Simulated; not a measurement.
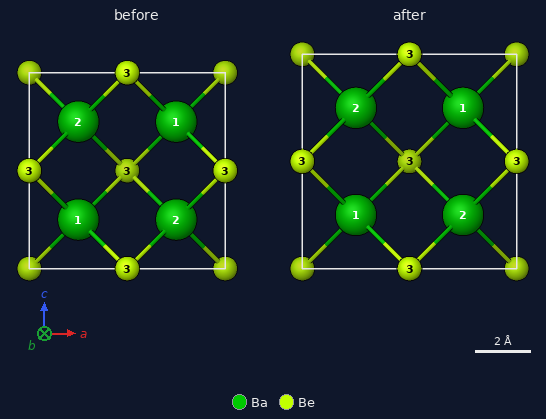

The structure of solid Ba2Be (a generated structure, set up in Fm-3m) (coarse preliminary run) before (left) and after (right) a relaxation, at one scale.

A ball-and-stick model of the conventional cell (4 times the calculation's cell), seen along the b axis. Lengths and directions refer to the drawn axes.

These are results of DFT PBE, scalar-relativistic, plane waves, PAW, not measurements. Set-up: plane-wave cutoff 420 eV; k-point mesh 4 × 4 × 4; occupations gaussian; smearing width 0.1 eV; no spin polarisation; cell and atoms relaxed; force threshold 0.04 eV/Å; at most 70 steps.

Describe what moved and what it gained.

Answer. The atoms keep their places relative to the cell (all moves are under 0.005 Å). The volume changes by +30.8 %, with a = b = c 7.197 → 7.872 Å (+9.4 %). Near-neighbour distances that change, for instance: Ba1–Ba2 3.599 → 3.936 Å, Ba1–Be3 3.117 → 3.409 Å. The space group stays Fm-3m (No. 225). Over 3 accepted moves (4 points after the start) the energy falls by 154 meV per atom. All forces vanish by symmetry, so only the cell relaxes. The pressure goes from 6.36 to 0.01 GPa. The SCF was repeated once at an unchanged geometry on a basis and grid sized afresh for the cell, which shifted the energy by 1.0 meV per atom at most. The run took 6.3 s on 1 thread of Intel(R) Xeon(R) Platinum 8259CL CPU @ 2.50GHz (Skylake/Cascade Lake) (shared host), peak memory 0.4 GiB.
